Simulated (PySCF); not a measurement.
# C₂H₅FSi: NMR shielding calculation

- system: C₂H₅FSi, SMILES F[C@@H]1C[SiH2]1
- method: GIAO PBE/IGLO-III NMR shielding, non-relativistic, gas phase (PySCF 2.14.0)

The geometry comes from this level: GFN2-xTB. It belongs to a series of runs on one base structure; here: PBE/IGLO-III; grid level 4. Figures and captions count atoms from 1; the log counts them from 0 in places.

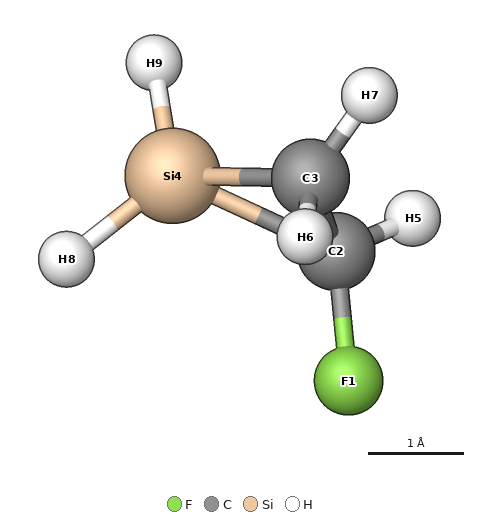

Figure 1. The input geometry (ball-and-stick view, seen at a tilt; atoms are numbered from 1 in the order of the input). Bond lengths as drawn: C–C 1.53 Å, C–F 1.38 Å, C–H 1.08 to 1.09 Å, C–Si 1.89 to 1.90 Å and H–Si 1.45 Å.

### Input
```
{"job": {"kind": "nmr", "xc": "PBE", "basis": "IGLO-III", "pop": true, "grid": 4}, "charge": 0, "multiplicity": 1}
F     -1.014933    -1.374215    -1.067765
C     -0.633401    -0.665712     0.047704
C     -0.437055     0.833113    -0.175461
Si     1.162924    -0.082214     0.227257
H     -1.262733    -0.973983     0.876623
H     -0.619070     1.160696    -1.189678
H     -0.919938     1.480406     0.542898
H      2.062133    -0.378858    -0.867716
H      1.675633     0.006762     1.580959
```

The first line tells a small driver script what to run in PySCF; the rest is the geometry in Å.

Run as:
```bash
OMP_NUM_THREADS=1 python <driver script> task.json out
```

### The program's output
```
coarse grid: 7984 points
cycle   1  E = -468.1456789176  dE =  2.957e-01  |g| = 6.043e-01  |ddm| = 2.075e+00
cycle   2  E = -467.8921945937  dE =  2.535e-01  |g| = 1.190e+00  |ddm| = 1.691e+00
cycle   3  E = -468.2177132842  dE = -3.255e-01  |g| = 1.200e-01  |ddm| = 1.397e+00
cycle   4  E = -468.2207851120  dE = -3.072e-03  |g| = 6.713e-02  |ddm| = 1.658e-01
cycle   5  E = -468.2218759230  dE = -1.091e-03  |g| = 1.612e-02  |ddm| = 5.621e-02
cycle   6  E = -468.2219407904  dE = -6.487e-05  |g| = 4.067e-03  |ddm| = 1.429e-02
cycle   7  E = -468.2219448395  dE = -4.049e-06  |g| = 1.064e-03  |ddm| = 3.585e-03
final grid: 193512 points
cycle   8  E = -468.2318602679  dE = -7.934e-05  |g| = 1.380e-02  |ddm| = 4.624e-02
cycle   9  E = -468.2317172883  dE =  1.430e-04  |g| = 2.914e-02  |ddm| = 2.394e-02
cycle  10  E = -468.2318985246  dE = -1.812e-04  |g| = 1.495e-03  |ddm| = 1.791e-02
cycle  11  E = -468.2318991262  dE = -6.016e-07  |g| = 4.492e-04  |ddm| = 1.923e-03
cycle  12  E = -468.2318991815  dE = -5.535e-08  |g| = 1.315e-04  |ddm| = 4.678e-04
cycle  13  E = -468.2318991843  dE = -2.722e-09  |g| = 6.808e-05  |ddm| = 1.394e-04
cycle  14  E = -468.2318991853  dE = -1.056e-09  |g| = 9.445e-06  |ddm| = 6.313e-05
cycle  15  E = -468.2318991853  dE = -1.819e-11  |g| = 4.219e-06  |ddm| = 1.048e-05
```

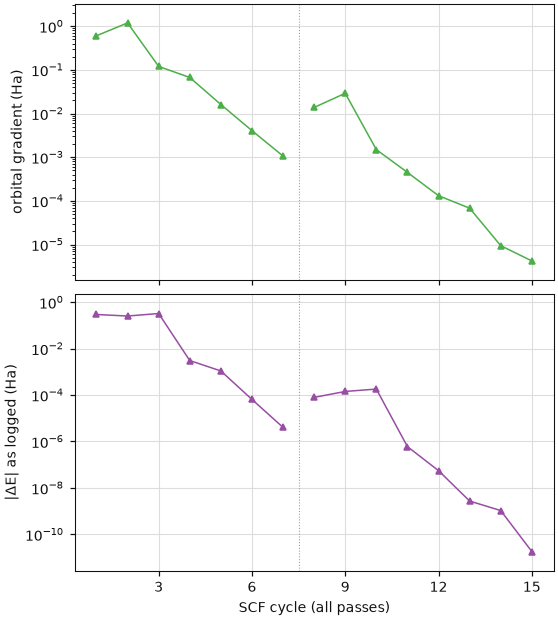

Figure 2. Convergence of the self-consistent field: orbital gradient and size of the energy change against the SCF cycle. The dotted line marks the change from a coarse to the final integration grid. The first 7 cycles use a coarse grid, the final grid takes over at cycle 8, and the field converges after 15 cycles in all.

```
converged SCF energy = -468.2318991853

GIAO shielding tensors (ppm)
atom      isotropic    diamagn.    paramagn.     s11        s22        s33       span
  0 F      410.218     466.687     -56.468    365.308    409.505    455.842     90.534
  1 C       97.612     240.490    -142.878     23.700     70.373    198.763    175.063
  2 C      177.785     251.713     -73.928    145.040    180.099    208.217     63.177
  3 Si     478.846     891.532    -412.686    373.451    394.715    668.372    294.921
  4 H       26.108      29.223      -3.115     22.250     26.207     29.867      7.616
  5 H       30.798      30.374       0.424     27.024     27.503     37.869     10.845
  6 H       30.725      30.345       0.380     25.980     26.671     39.523     13.543
  7 H       28.740      30.260      -1.520     24.037     26.982     35.202     11.165
  8 H       28.933      30.200      -1.268     23.935     26.249     36.614     12.679
```

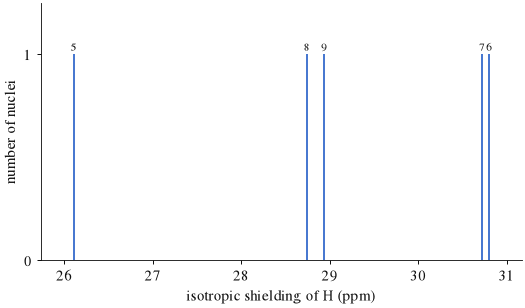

Figure 3. Isotropic shieldings of the hydrogen nuclei in this fixed geometry, labelled by atom number; shielding grows to the right, so chemical shift grows to the left. The least shielded is H5 (26.1 ppm), the most shielded H6 (30.8 ppm).

### Key numbers

```json
{"quantity": "outcome", "value": "converged"}
{"quantity": "total energy", "value": "−468.231899 hartree"}
{"quantity": "HOMO", "value": "−5.79 eV"}
{"quantity": "LUMO", "value": "−0.80 eV"}
{"quantity": "dipole moment", "value": "1.69 D"}
{"quantity": "isotropic shielding, F", "value": "410.2 ppm"}
{"quantity": "isotropic shielding, C", "value": "97.6 to 177.8 ppm"}
{"quantity": "isotropic shielding, Si", "value": "478.8 ppm"}
{"quantity": "isotropic shielding, H", "value": "26.1 to 30.8 ppm"}
{"quantity": "hardware", "value": "1 CPU thread, shared host"}
{"quantity": "wall time", "value": "32 s"}
{"quantity": "peak memory", "value": "0.55 GiB"}
```

### Remarks

Settings chosen away from the usual ones: PBE/IGLO-III; grid level 4.

Hardware: one thread of Arm Neoverse V1. The machine was shared with other jobs.
